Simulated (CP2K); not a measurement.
# GaBSiH6O (SMILES [OH][GaH][BH][SiH3]): GFN1-xTB

Aim: the energy difference between two shapes of GaBSiH6O at GFN1-xTB, from 2 runs. 

Program for the calculation: CP2K 2026.2.

2 further runs of the same task are left out: 2 set aside as unsound or not needed.

## (1) The system as given

The species is GaBSiH6O (10 atoms), meant as a singlet with charge 0. As SMILES, `[OH][GaH][BH][SiH3]`. Geometry: a GFN2-xTB relaxation, a rough one for these elements and not checked as a minimum. This is one conformer, not always the lowest.

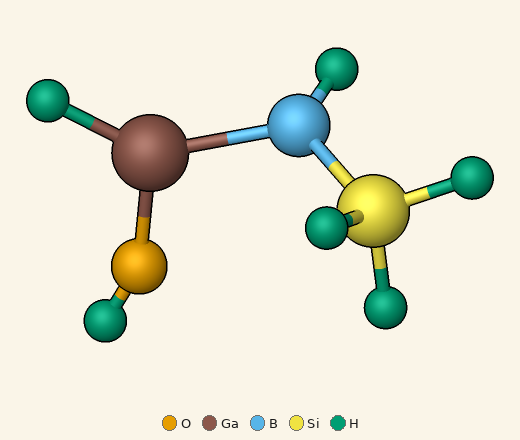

The structure, seen from a chosen angle (oxygen amber, gallium brown, boron blue, silicon yellow, hydrogen teal).

## (2) Energy and gradient at GFN1-xTB

Contents of run.inp:

```
&GLOBAL
  PROJECT run
  RUN_TYPE ENERGY_FORCE
  PRINT_LEVEL MEDIUM
&END GLOBAL

&FORCE_EVAL
  METHOD Quickstep
  &DFT
    CHARGE 0
    MULTIPLICITY 1
    &QS
      METHOD XTB
      EPS_DEFAULT 1.0E-10
      &XTB
        GFN_TYPE 1
        CHECK_ATOMIC_CHARGES F
      &END XTB
    &END QS
    ! no periodic images
    &POISSON
      PERIODIC NONE
      POISSON_SOLVER ANALYTIC
    &END POISSON
    ! SCF settings
    &SCF
      SCF_GUESS ATOMIC
      EPS_SCF 1.0E-06
      MAX_SCF 100
      ADDED_MOS 2
      &DIAGONALIZATION
        ALGORITHM STANDARD
      &END DIAGONALIZATION
      &MIXING
        METHOD BROYDEN_MIXING
        ALPHA 0.4
        NBUFFER 8
      &END MIXING
      &SMEAR ON
        METHOD FERMI_DIRAC
        ELECTRONIC_TEMPERATURE [K] 300
      &END SMEAR
    &END SCF
    &PRINT
      &MOMENTS
        PERIODIC F
        REFERENCE COM
        MAX_MOMENT 1
      &END MOMENTS
      &MO ON
        ENERGIES T
        OCCUPATION_NUMBERS T
        NDIGITS 6
        &EACH
          QS_SCF 0
        &END EACH
        ADD_LAST NUMERIC
      &END MO
      &HIRSHFELD OFF
      &END HIRSHFELD
    &END PRINT
  &END DFT
  &SUBSYS
    &CELL
      ABC [angstrom] 16.8 17.1 15
      PERIODIC NONE
    &END CELL
    &COORD
      SCALED T
      O    0.40754583   0.54426287   0.43016133
      Ga   0.47764881   0.57634415   0.50597867
      B    0.57834405   0.50662427   0.48825267
      Si   0.56762917   0.39489269   0.51413467
      H    0.35734762   0.54399795   0.40068800
      H    0.44843274   0.64949620   0.56468133
      H    0.63513452   0.53227281   0.45373867
      H    0.52030476   0.35581082   0.44449400
      H    0.52693571   0.37801374   0.59931200
      H    0.64265238   0.35050380   0.51937933
    &END COORD
  &END SUBSYS
  ! extra output
  &PRINT
    &FORCES ON
    &END FORCES
  &END PRINT
&END FORCE_EVAL
```

Started as:

```
$ OMP_NUM_THREADS=1 cp2k.psmp -i run.inp > run.out 2>&1
```

Log:

```text
CP2K| version string:                                       CP2K version 2026.2
 CP2K| Input file name                                                   run.inp

 GLOBAL| Basis set file name                                           BASIS_SET
 GLOBAL| Potential file name                                           POTENTIAL
 GLOBAL| Coordinate file name                                      __STD_INPUT__
 GLOBAL| Method name                                                        CP2K
 GLOBAL| Project name                                                        run
 GLOBAL| Run type                                                   ENERGY_FORCE
 GLOBAL| FFT library                                                       FFTW3
 GLOBAL| Diagonalization library                                       ScaLAPACK
 GLOBAL| Global print level                                               MEDIUM
 GLOBAL| Total number of message passing processes                             1
 GLOBAL| Number of threads for this process                                    1
 GLOBAL| CPU model name                                                  UNKNOWN

 CELL| Volume [angstrom^3]:                                          4309.200000
 CELL| Vector a [angstrom]:      16.800     0.000     0.000   |a| =    16.800000
 CELL| Vector b [angstrom]:       0.000    17.100     0.000   |b| =    17.100000
 CELL| Vector c [angstrom]:       0.000     0.000    15.000   |c| =    15.000000
 CELL| Angle (b,c), alpha [degree]:                                    90.000000
 CELL| Angle (a,c), beta  [degree]:                                    90.000000
 CELL| Angle (a,b), gamma [degree]:                                    90.000000
 CELL| Numerically orthorhombic:                                             YES
 CELL| Periodicity                                                          NONE

 GENERATE|  Preliminary Number of Bonds generated:                             0
 GENERATE|  Achieved consistency in connectivity generation.

 xTB| Parameter file                                             xTB1_parameters
 xTB| Basis expansion STO-NG                                                   6
 xTB| Basis expansion STO-NG for Hydrogen                                      4
 xTB| Repulsive pair potential accuracy                               0.1000E-09
 xTB| Repulsive enhancement factor                                      0.000000
 xTB| Halogen interaction potential                                            T
 xTB| Halogen interaction potential cutoff radius                         20.000
 xTB| Nonbonded interactions                                                   F
 xTB| vdW potential type:                                              DFTD3(BJ)
 xTB| D3 Dispersion: Parameter                                         dftd3.dat
 xTB| Huckel constants ks kp kd                        1.850     2.250     2.000
 xTB| Huckel constants ksp k2sh                                  2.080     2.850
 xTB| Mataga-Nishimoto exponent                                            2.000
 xTB| Repulsion potential exponent                                         1.500
 xTB| Coordination number scaling kcn(s) kcn(p) kc     0.006    -0.003    -0.005
 xTB| Electronegativity scaling                                           -0.007
 xTB| Halogen potential scaling kxr kx2                          1.300     0.440
 xTB| SCC mixer:                                                       AUTO
 xTB| tblite accuracy:                                                 1.000E+00
 xTB| tblite SCC mixer damping:                                            0.400
 xTB| tblite SCC mixer iterations:                                           250
 xTB| tblite SCC mixer memory:                                               250
 xTB| tblite SCC mixer solver:                                         GVD
 xTB| tblite SCC mixer omega0:                                         1.000E-02
 xTB| tblite SCC mixer min weight:                                     1.000E+00
 xTB| tblite SCC mixer max weight:                                     1.000E+05
 xTB| tblite SCC mixer weight factor:                                  1.000E-02

 vdW POTENTIAL|                                                   Pair Potential
 vdW POTENTIAL|          DFT-D3 (Version 3.1)
 vdW POTENTIAL|          Potential Form: S. Grimme et al, JCP 132: 154104 (2010)
 vdW POTENTIAL|          BJ Damping: S. Grimme et al, JCC 32: 1456 (2011)
 vdW POTENTIAL|          Cutoff Radius [Bohr]:                             15.00
 vdW POTENTIAL|          s6 Scaling Factor:                               1.0000
 vdW POTENTIAL|          a1 Damping Factor:                               0.6300
 vdW POTENTIAL|          s8 Scaling Factor:                               2.4000
 vdW POTENTIAL|          a2 Damping Factor:                               5.0000
 vdW POTENTIAL|          Cutoff for CN calculation:                   0.1000E-05

 ATOMIC KIND INFORMATION

  1. Atomic kind: O                                     Number of atoms:       1

     Orbital Basis Set                                             Oxygen_STO-6G

       Number of orbital shell sets:                                           2
       Number of orbital shells:                                               2
       Number of primitive Cartesian functions:                               12
       Number of Cartesian basis functions:                                    4
       Number of spherical basis functions:                                    4
       Norm type:                                                              2

[... 136 lines left out ...]
  Step     Update method      Time    Convergence         Total energy    Change
[... 78 lines left out ...]
  *** SCF run converged in    76 steps ***

  Core Hamiltonian energy:                                    -12.64809134296661
  Repulsive potential energy:                                   0.09489682543713
  Electronic energy:                                            0.05639026673487
  DFTB3 3rd order energy:                                       0.00348606492457
  Dispersion energy:                                           -0.00285720759781
  Correction for halogen bonding:                               0.00000000000000
  Electronic entropic energy:                                  -0.00000000000000
  Fermi energy:                                                -0.36780738564053

  Total energy:                                               -12.49617539346785
  Total energy (extrapolated to T->0):                        -12.49617539346785

 MULLIKEN POPULATION ANALYSIS

  # Atom   Element   Kind        Atomic population                    Net charge
       1     O          1                 6.631816                     -0.631816
       2     Ga         2                 2.594160                      0.405840
       3     B          3                 2.902366                      0.097634
[... 6 lines of this table left out ...]
      10     H          5                 1.081871                     -0.081871
 # Total charge                          22.000000                      0.000000

 TB_DIPOLE| Dipole type                                             non-periodic
 TB_DIPOLE| Ref. Point [Bohr]      15.83497567      16.88901255      14.07567443
 TB_DIPOLE| Moment [a.u.]           0.18613534       0.31470405       0.05173846
 TB_DIPOLE| Moment [Debye]          0.47310880       0.79989782       0.13150603
 TB_DIPOLE| Derivative [a.u.]       0.00000000       0.00000000       0.00000000

 MO| EIGENVALUES AND OCCUPATION NUMBERS
 MO|
 MO|  Index      Eigenvalue [a.u.]        Eigenvalue [eV]             Occupation
 MO|      1              -0.727719             -19.802241               2.000000
 MO|      2              -0.636513             -17.320405               2.000000
 MO|      3              -0.592400             -16.120029               2.000000
[... 9 lines of this table left out ...]
 MO|     13              -0.194551              -5.294001               0.000000
 MO| Sum:                                                              22.000000
 MO| E(Fermi):           -0.367807 a.u.        -10.008548 eV

 ENERGY| Total FORCE_EVAL ( QS ) energy [hartree]            -12.496175307592360

 FORCES| Atomic forces [hartree/bohr]
 FORCES|   Atom     x               y               z               |f|
 FORCES|      1 -1.43657945E-02 -8.64876025E-03 -1.49469173E-02   2.24630239E-02
 FORCES|      2  1.17294141E-02  1.95732781E-02  1.70797903E-02   2.85028351E-02
 FORCES|      3 -1.43523478E-02 -2.05067809E-03  6.87408348E-03   1.60451921E-02
[... 7 lines of this table left out ...]
 FORCES| Sum    -3.03576608E-17  1.90711162E-16  1.58293517E-17
 FORCES| Total atomic force                                       1.93759912E-16

 MEMORY| Estimated peak process memory [MiB]                                 152

 -------------------------------------------------------------------------------
 ----                             MULTIGRID INFO                            ----
 -------------------------------------------------------------------------------
 total grid count     :          5852              cutoff [a.u.]            1.00

 -------------------------------------------------------------------------------
 -                                                                             -
 -                                T I M I N G                                  -
 -                                                                             -
 -------------------------------------------------------------------------------
 SUBROUTINE                       CALLS  ASD         SELF TIME        TOTAL TIME
                                MAXIMUM       AVERAGE  MAXIMUM  AVERAGE  MAXIMUM
 CP2K                                 1  1.0    0.006    0.006    0.269    0.269
 qs_forces                            1  2.0    0.000    0.000    0.148    0.148
 qs_energies                          1  3.0    0.000    0.000    0.145    0.145
 scf_env_do_scf                       1  4.0    0.000    0.000    0.139    0.139
 scf_env_do_scf_inner_loop           76  5.0    0.004    0.004    0.139    0.139
 qs_init_subsys                       1  2.0    0.003    0.003    0.113    0.113
 qs_scf_new_mos                      76  6.0    0.001    0.001    0.108    0.108
 qs_dispersion_pairpot_init           1  3.0    0.098    0.098    0.098    0.098
 cp_dbcsr_plus_fm_fm_t               78  8.0    0.001    0.001    0.063    0.063
 calculate_dm_sparse                 77  7.0    0.000    0.000    0.063    0.063
 dbcsr_multiply_generic              78  9.0    0.003    0.003    0.048    0.048
 eigensolver                         77  7.0    0.005    0.005    0.029    0.029
 make_m2s                           156 10.0    0.002    0.002    0.025    0.025
 cp_fm_syevd                         77  8.0    0.020    0.020    0.020    0.020
 qs_ks_update_qs_env                 76  6.0    0.000    0.000    0.019    0.019
 -------------------------------------------------------------------------------

 -------------------------------------------------------------------------------
```

Wall time 0.64 s (1 thread of Arm Neoverse N1, shared host); peak memory 0.15 GiB.

(Continued in part 2 of 2.)
